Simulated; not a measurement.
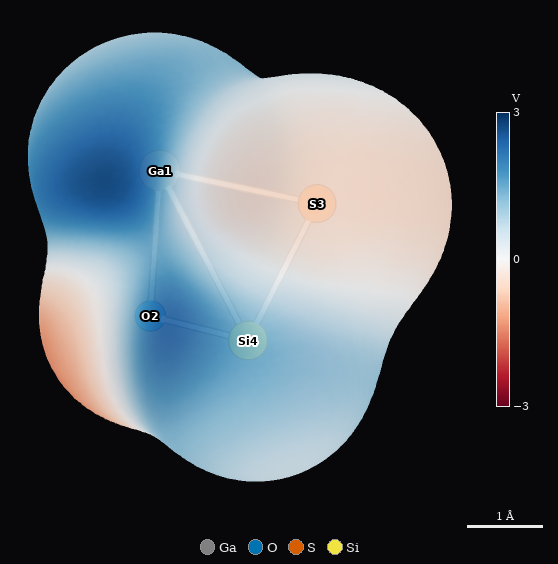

The picture shows: GaOSSi (doublet). The electrostatic potential painted on the density surface at 0.004 e/bohr³, seen at a tilt; red is negative and blue positive.

Geometry: B3LYP-D3(BJ)/def2-SVP.

Computed with isolated molecule in a Gaussian basis; Kohn-Sham density functional theory, functional PBE0.

```xyz
4

Ga    0.4714    0.2959   -1.9909
O     0.9858   -0.7576   -0.4104
S    -1.0045   -1.8303   -2.3632
Si    0.0828   -2.1077   -0.5983
```

Which sites attract a positive test charge, and which a negative one?

Answer. A positive charge is drawn to the negative regions and a negative charge to the positive ones. The most negative region (about −1.4 V) lies over O2, the most positive (about +2.7 V) over Ga1. O2 is a likely acceptor of a hydrogen bond.

What dipole moment does the calculation give?

Answer. Its dipole moment is 0.90 D.

Cost: the run behind this (4 atoms in its input) took 14 s on one thread of Intel Xeon 6975P-C (Granite Rapids). The host was shared with other jobs. The program was a development build.
